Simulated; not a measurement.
# Si on the B site in BN: how the atoms around it move

Si on the B site in BN, a crystal with space group F4̄3m: neutral, in a supercell of 128 atoms whose total spin moment was set to 1 μB. The atoms were relaxed with r²SCAN.

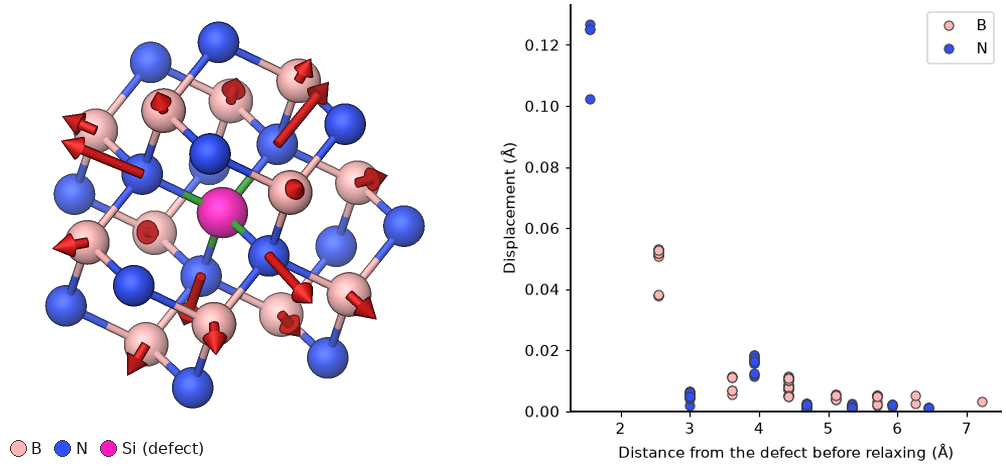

Left: the surroundings of the defect before relaxing, with arrows 12 times as long as the displacements. Right: how far each other atom moves.

The nearest neighbours of the Si atom are four N. Their distance from it grows from 1.56 to 1.68 Å on average. The largest displacement of another atom is 0.13 Å; beyond 5.1 Å, half the shortest distance between a defect and its periodic image, no atom moves by more than 0.01 Å.

Measured cost: 5 min on 8 threads of Arm Neoverse V2, shared host (relaxation of atoms, r2SCAN, spin-polarised, SiB63N64, 128 atoms, k-mesh 1×1×1, cutoff 500 eV).
